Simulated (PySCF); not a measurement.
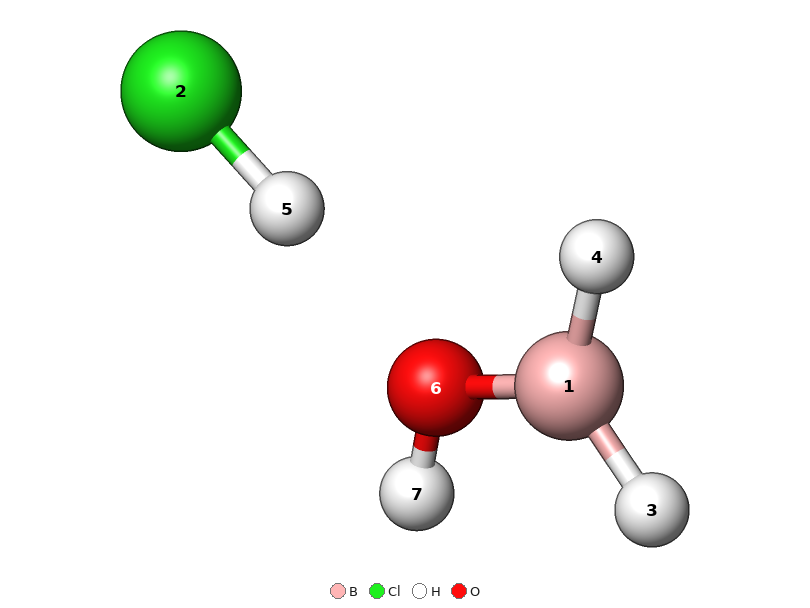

Numbered structure. The computed structure is the end point of a PBE0-D4/def2-TZVP optimisation. No frequency run is at hand to confirm it as a minimum.

**How are the neighbours of atom 1 arranged?**

B1 has 3 neighbours (H3 at 1.20, H4 at 1.19, O6 at 1.35 Å); the arrangement is trigonal planar.

**What is the geometry at O6?**

O6 has 2 neighbours (B1 at 1.35, H7 at 0.96 Å); the arrangement is bent.

Time and hardware: a run of the PBE0-D4/def2-TZVP calculation behind this (7 atoms in its input) took 2.9 min on 4 threads of Arm Neoverse V2. The host was shared with other jobs.
